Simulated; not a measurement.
## How methods differ on BSiH3OF2 (SMILES FB(F)O[SiH3])

BSiH3OF2: 8 atoms, total charge 0, spin state singlet. SMILES: `FB(F)O[SiH3]`. Geometry: optimised at r2SCAN/def2-SVP.

```xyz
8

F     1.6274   -1.9649    1.1075
B     0.5942   -1.2572    0.6855
F    -0.6243   -1.7498    0.8974
O     0.7767   -0.0801    0.0640
Si   -0.3425    1.0122   -0.5666
H    -1.2340    1.4993    0.5224
H     0.4411    2.1365   -1.1369
H    -1.1465    0.3468   -1.6290
```

Quantity: the dissociation energy of the B2–F1 bond into doublet BSiH3OF and doublet F (shapes relaxed at r2SCAN/def2-SVP, no zero-point term), in eV. The values are calculated.

```tsv
level	kind	program	value (eV)	less CCSD(T)/def2-SVP	CPU time (all runs)
HF/def2-SVP	Hartree–Fock	unnamed code	5.87	-1.43	1.4 s
PBE/def2-SVP	GGA	unnamed code	7.63	+0.33	3.1 s
r2SCAN/def2-SVP	meta-GGA	unnamed code	7.43	+0.13	6.6 s
B3LYP/def2-SVP	global hybrid	unnamed code	7.49	+0.19	4 s
wB97M-V/def2-SVP	range-separated hybrid	unnamed code	7.76	+0.46	15 s
MP2/def2-SVP	perturbation theory	unnamed code	7.57	+0.27	1.8 s
CCSD(T)/def2-SVP	coupled cluster or CI	unnamed code	7.30	0.00	14 s
```

Differences are taken from CCSD(T)/def2-SVP for orientation; it has basis-set and higher-order errors of its own. The values span 5.87 to 7.76 eV. Hartree–Fock misses the correlation of the electron pair that is broken and comes out low. Measured bond enthalpies also hold zero-point and thermal terms, a few tenths of an eV less. CPU times are rough (shared hosts): they show what a rung costs within a factor of a few.

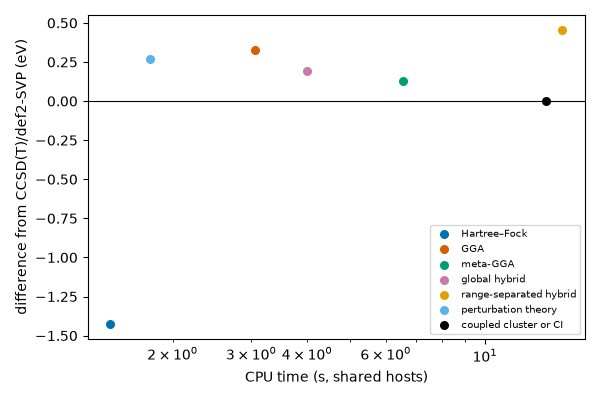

Difference from CCSD(T)/def2-SVP against processor time, one point a level.

Hardware used for the timed run behind this: one thread of Intel Xeon Platinum 8375C (Ice Lake). The machine was shared with other jobs. The program was a development build.
